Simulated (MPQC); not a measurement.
**SiH2O (oxosilane): levels of theory compared**

Wanted: a comparison of 6 runs (HF/STO-3G, HF/def2-SVP, B3LYP/6-31G*, PBE0/def2-SVP, PBE0/def2-SVPD, MP2/pcseg-1) of SiH2O (oxosilane). 

The results are computed with MPQC 2.3.1.

1 further run of the same task is left out (set aside as unsound or not needed).

### Step 1. Starting point

SiH2O: 4 atoms, total charge 0, spin state singlet. SMILES: `O=[SiH2]`. The coordinates come from a PBE0-D4/def2-TZVP relaxation.

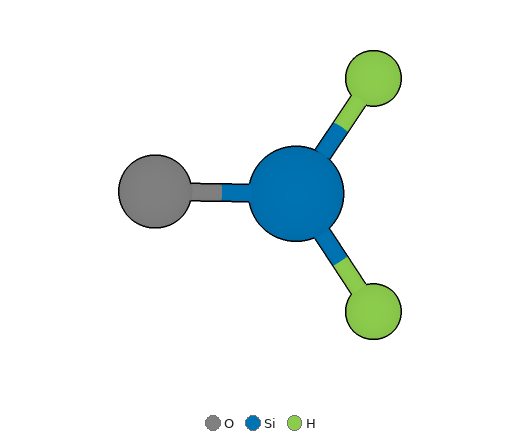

The structure, seen from a chosen angle (oxygen grey, silicon blue, hydrogen green).

### Step 2. Energy and gradient at HF/STO-3G (run 1)

File run.in:

```
% emacs should use -*- KeyVal -*- mode
molecule<Molecule>: (
  symmetry = c1
  unit = bohr
  { atoms geometry } = {
    O  [ -0.53517044 0.78140175 2.77695254 ]
    Si [ -0.01266117 0.01851932 0.06595144 ]
    H  [ 0.83129052 -2.54357136 -0.71091497 ]
    H  [ -0.28345892 1.74365030 -2.13217799 ]
  }
)
basis<GaussianBasisSet>: (
  name = "STO-3G"
  molecule = $:molecule
  basisdir = "."
  puream = yes
)
mpqc: (
  checkpoint = no
  savestate = no
  restart = no
  do_energy = yes
  do_gradient = yes
  optimize = no
  mole<CLHF>: (
    molecule = $:molecule
    basis = $:basis
    total_charge = 0
    memory = 1000000000
    print_evals = yes
    print_npa = yes
    maxiter = 120
    value_accuracy = 1e-08
    guess_wavefunction<CLHF>: (
      molecule = $:molecule
      total_charge = 0
      memory = 1000000000
      value_accuracy = 1e-3
      basis<GaussianBasisSet>: (
        name = "STO-3G"
        molecule = $:molecule
      )
    )
  )
)
```

The basis set STO-3G is read from a file made from the Basis Set Exchange's data (not shown).

Started as:

```
$ mpqc -o run.out run.in
```

The program printed:

```text
MPQC: Massively Parallel Quantum Chemistry
[...]
      CLSCF::init: total charge = 0
[...]
      nbasis = 16
[...]
      iter     1 energy = -359.9828450894 delta = 5.56564e-01
[...]
  LUMO is    13   A =   0.268415
  total scf energy = -360.5065868158
[...]
Value of the MolecularEnergy: -360.5065868158
  Gradient of the MolecularEnergy:
      1    0.0008762834
      2   -0.0012796982
      3   -0.0045545265
      4   -0.0074563794
      5    0.0108695837
      6    0.0387760432
      7    0.0095087655
      8   -0.0287165253
      9   -0.0091686360
     10   -0.0029286695
     11    0.0191266398
     12   -0.0250528807
[...]
      symmetry = c1
[...]
```

Run time: 0.14 s. Hardware: 1 thread of Arm Neoverse V1, shared host.

### Step 3. Energy and forces at HF/def2-SVP (run 2)

File mol.in:

```
% H2OSi
molecule<Molecule>: (
    symmetry = c1
    unit = angstrom
    { atoms geometry } = {
        O  [ -0.283200     0.413500     1.469500 ]
        Si [ -0.006700     0.009800     0.034900 ]
        H  [ 0.439900    -1.346000    -0.376200 ]
        H  [ -0.150000     0.922700    -1.128300 ]
    }
)
basis<GaussianBasisSet>: (
    name = "def2-SVP"
    molecule = $:molecule
    basisdir = "."
    puream = yes
)
mpqc: (
    checkpoint = no
    savestate = no
    restart = no
    do_energy = yes
    do_gradient = yes
    optimize = no
    mole<CLHF>: (
        molecule = $:molecule
        basis = $:basis
        total_charge = 0
        memory = 1000000000
        print_evals = yes
        print_npa = yes
        maxiter = 120
        value_accuracy = 1e-08
        guess_wavefunction<CLHF>: (
            molecule = $:molecule
            total_charge = 0
            memory = 1000000000
            value_accuracy = 1e-3
            basis<GaussianBasisSet>: (
                name = "STO-3G"
                molecule = $:molecule
            )
        )
    )
)
```

The basis set def2-SVP is read from a file made from the Basis Set Exchange's data (not shown).

Started as:

```
$ mpqc mol.in > mol.out
```

The program printed:

```text
MPQC: Massively Parallel Quantum Chemistry
[...]
      CLSCF::init: total charge = 0
[...]
      nbasis = 16
[...]
      iter     1 energy = -359.9828451954 delta = 5.56564e-01
[...]
  LUMO is    13   A =   0.054597
  total scf energy = -364.7749921133
[...]
Value of the MolecularEnergy: -364.7749921133
  Gradient of the MolecularEnergy:
      1   -0.0031247059
      2    0.0045603494
      3    0.0161996482
      4    0.0022627631
      5   -0.0033145437
      6   -0.0116586646
      7    0.0016795090
      8   -0.0054288279
      9   -0.0006673614
     10   -0.0008175662
     11    0.0041830222
     12   -0.0038736221
[...]
      symmetry = c1
[...]
```

It took 0.99 s on 1 thread of Arm Neoverse V1, shared host.

### Step 4. Energy and forces at B3LYP/6-31G(d) (spherical functions) (run 3)

File run.in:

```
molecule<Molecule>: (
   symmetry = c1
   unit = angstrom
   { atoms geometry } = {
      O  [ -0.283200       0.413500       1.469500 ]
      Si [ -0.006700       0.009800       0.034900 ]
      H  [ 0.439900      -1.346000      -0.376200 ]
      H  [ -0.150000       0.922700      -1.128300 ]
   }
)
basis<GaussianBasisSet>: (
   name = "6-31G*"
   molecule = $:molecule
   basisdir = "."
   puream = yes
)
mpqc: (
   checkpoint = no
   savestate = no
   restart = no
   do_energy = yes
   do_gradient = yes
   optimize = no
   mole<CLKS>: (
      molecule = $:molecule
      basis = $:basis
      total_charge = 0
      memory = 1000000000
      print_evals = yes
      print_npa = yes
      maxiter = 120
      value_accuracy = 1e-08
      functional<StdDenFunctional>: ( name = "B3LYP" )
      integrator<RadialAngularIntegrator>: ( grid = xfine )
      guess_wavefunction<ExtendedHuckelWfn>: (
         molecule = $:molecule
         total_charge = 0
         multiplicity = 1
         basis<GaussianBasisSet>: (
            name = "STO-3G"
            molecule = $:molecule
         )
      )
   )
)
```

The basis set 6-31G* is read from a file made from the Basis Set Exchange's data (not shown).

Started as:

```
$ mpqc run.in > run.out
```

The program printed:

```text
MPQC: Massively Parallel Quantum Chemistry
[...]
  CLSCF::init: total charge = 0
[...]
  nbasis = 36
[...]
  Integrated electron density error = -0.000197705888
  iter     1 energy = -312.0638363044 delta = 2.16552e-01
  Integrated electron density error = -0.000309542332
  iter     2 energy = -357.5958843577 delta = 2.80145e-01
[...]
  Integrated electron density error = 0.000000101981
  iter    14 energy = -365.8938783552 delta = 8.75564e-08
  Integrated electron density error = 0.000000101981
  iter    15 energy = -365.8938783552 delta = 4.42431e-08
  Integrated electron density error = 0.000000101982
  iter    16 energy = -365.8938783551 delta = 1.92333e-08
[...]
  LUMO is    13   A =  -0.074909
  total scf energy = -365.8938783551
[...]
  Integrated electron density error = 0.000000098965
  Total Gradient:
[...]
Value of the MolecularEnergy: -365.8938783551
  Gradient of the MolecularEnergy:
      1    0.0034903570
      2   -0.0050924058
      3   -0.0181033700
      4   -0.0031055095
      5    0.0045164892
      6    0.0161678378
      7   -0.0003355632
      8    0.0008342600
      9    0.0007963020
     10   -0.0000492842
     11   -0.0002583433
     12    0.0011392302
[...]
        symmetry = c1
[...]
```

Run time: 9 s. Hardware: 1 thread of Arm Neoverse V1, shared host.

Runs 4 to 5 aren't shown in full; the table further down has their settings and results.

### Step 5. Energy and gradient at MP2/pcseg-1 (run 6)

File run.in:

```
% H2OSi
molecule<Molecule>: (
  symmetry = c1
  unit = angstrom
  { atoms geometry } = {
    O  [ -0.283200       0.413500       1.469500 ]
    Si [ -0.006700       0.009800       0.034900 ]
    H  [ 0.439900      -1.346000      -0.376200 ]
    H  [ -0.150000       0.922700      -1.128300 ]
  }
)
basis<GaussianBasisSet>: (
  name = "pcseg-1"
  molecule = $:molecule
  basisdir = "."
  puream = yes
)
mpqc: (
  checkpoint = no
  savestate = no
  restart = no
  do_energy = yes
  do_gradient = yes
  optimize = no
  mole<MBPT2>: (
    molecule = $:molecule
    basis = $:basis
    memory = 1000000000
    method = mp
    nfzc = 6
    reference<CLHF>: (
      molecule = $:molecule
      basis = $:basis
      total_charge = 0
      memory = 1000000000
      print_evals = yes
      maxiter = 120
      value_accuracy = 1e-08
      guess_wavefunction<ExtendedHuckelWfn>: (
        molecule = $:molecule
        total_charge = 0
        multiplicity = 1
        basis<GaussianBasisSet>: (
          name = "STO-3G"
          molecule = $:molecule
        )
      )
    )
  )
)
```

The basis set pcseg-1 is read from a file made from the Basis Set Exchange's data (not shown).

Started as:

```
$ mpqc run.in > run.out
```

The program printed:

```text
MPQC: Massively Parallel Quantum Chemistry
[...]
  CLSCF::init: total charge = 0
[...]
  nbasis = 42
[...]
  iter     1 energy = -310.3793185251 delta = 1.93921e-01
[...]
  LUMO is    13   A =   0.039973
  total scf energy = -364.8886304754
[...]
  MP2 correlation energy [au]:         -0.285515504055
  MP2 energy [au]:                   -365.174145979433
[...]
Value of the MolecularEnergy: -365.1741459794
  Gradient of the MolecularEnergy:
      1    0.0062026037
      2   -0.0090574294
      3   -0.0321930662
      4   -0.0066552427
      5    0.0097048730
      6    0.0346067549
      7    0.0010825772
      8   -0.0036209451
      9   -0.0001039373
     10   -0.0006299382
     11    0.0029735015
     12   -0.0023097514
[...]
        symmetry = c1
[...]
```

Run time: 3.3 s. Hardware: 1 thread of Arm Neoverse V1, shared host; peak memory 0.099 GiB.

### Step 6. The series

```tsv
run	level	starting guess	integration grid	energy (Eh)	HOMO energy (eV)	LUMO energy (eV)	HOMO–LUMO gap (eV)	wall time
1	HF/STO-3G	STO-3G	–	-360.506587	-7.97	7.30	15.28	0.14 s
2	HF/def2-SVP	STO-3G	–	-364.774992	-11.95	1.49	13.43	0.99 s
3	B3LYP/6-31G* (spherical functions)	huckel STO-3G	xfine	-365.893878	-7.79	-2.04	5.75	9 s
4	PBE0/def2-SVP	STO-2G	xfine	-365.532161	-8.13	-1.91	6.21	11 s
5	PBE0/def2-SVPD	3-21G	xfine	-365.543305	-8.35	-2.29	6.06	35 s
6	MP2/pcseg-1	huckel STO-3G	–	-365.174146	-12.06	1.09	13.15	3.3 s
```

### Step 7. Results

| quantity | value |
| --- | --- |
| run 6: total energy | -365.17415 Eh |
| run 6: HOMO energy (Hartree–Fock orbitals) | -12.06 eV |
| run 6: LUMO energy (Hartree–Fock orbitals) | 1.09 eV |
| run 6: HOMO–LUMO gap (Hartree–Fock orbitals) | 13.15 eV |
| run 6: correlation energy (6 core orbitals frozen) | -285.5 mEh |
| run 6: largest force on an atom | 1.880 eV/Å |

Over runs 1, 2, 3, 4, 5 the HOMO–LUMO gap runs from 5.75 eV (B3LYP/6-31G*) to 15.28 eV (HF/STO-3G). The two ends differ in method and basis. Totals of different functionals can't be ranked against each other. In run 1 the basis is minimal, so the values are rough. All runs together took 59 s, the longest 35 s.
